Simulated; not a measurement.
# Correcting a cheap level on molecular compounds of Sn

The vertical ionisation energy (cation less neutral) in eV of 7 molecular compounds of Sn: x at r2SCAN-D4/def2-TZVPP, y at CCSD(T)/def2-TZVPP. Shapes, held fixed at every level: PBE0-D4/def2-TZVP. Flexible molecules stand in one conformer, not always the lowest. Programs: an electronic-structure code.

```
                                    molecule  x (eV)  y (eV)
 C2H6F3NSn (SMILES C[N](C)[Sn]([F])([F])[F])    9.24    9.55
                                    SnH3(SH)    9.40       ?
CH6F2GeOSn (SMILES C[O][Sn]([F])([F])[GeH3])   10.06   10.46
  C2H6F2O2Sn (SMILES C[O][Sn]([F])([F])[O]C)   10.10   11.02
 CH4ClFO2Sn (SMILES C[O][Sn]([OH])([F])[Cl])   10.56   11.04
                        SnH4 (SMILES [SnH4])   11.39   11.71
                                     Sn(CN)4   12.29   13.88
```

Problem. Fit y = c + s·x to the known rows and predict y for SnH3(SH).

Solution. 
1. Means of the 6 rows: x = 10.6067, y = 11.277.
2. Σ(Δx)² = 5.8727, Σ(Δx·Δy) = 7.669, so the slope is 7.669/5.8727 = 1.3059.
3. Intercept: 11.277 − (1.3059) × 10.6067 = -2.574. The largest residual of the fit is 0.59.
4. SnH3(SH): -2.574 + 1.3059 × 9.40 = 9.70 eV.

CCSD(T)/def2-TZVPP gives 9.51 eV, so the prediction is off by +0.19 eV, within the largest residual. Uncorrected, r2SCAN-D4/def2-TZVPP misses SnH3(SH) by -0.11 eV, and the other rows by 0.67 on average. The line makes this one worse. Left out in turn, the other rows are missed by 0.49 eV on average. Cations run unrestricted. For atoms past krypton def2 sets carry core potentials with scalar relativity. Relativity is left out for Ge. Outer-core shells of Ge, Sn are correlated, in sets that cover them unevenly.

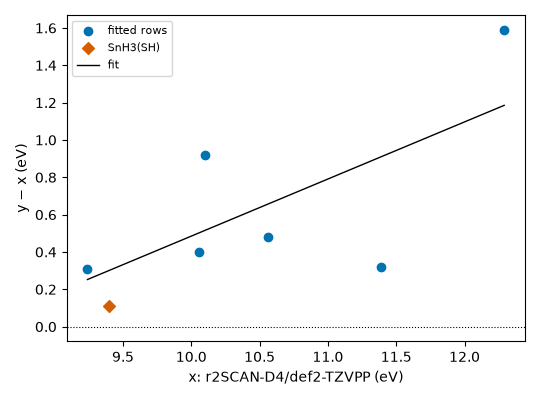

The correction y − x against x, with the fitted line and the withheld molecule.

Wall time of the runs with 5 to 13 atoms in the input: r2SCAN-D4/def2-TZVPP single point (7 runs), 1.1 to 20 s each on 2 to 3 threads, plus one NVIDIA H100 GPU for 5 of the runs; CCSD(T)/def2-TZVPP single point (7 runs), 4.3 to 26 s each on 2 to 3 threads, plus one NVIDIA H100 GPU for 5 of the runs. They ran on 2 to 3 threads of AMD EPYC 7R13 (where recorded), plus one NVIDIA H100 GPU for 10 of the runs. Each time covers all that its run computed. Some hosts and some GPUs were shared, so the times are rough. The program was a development build.
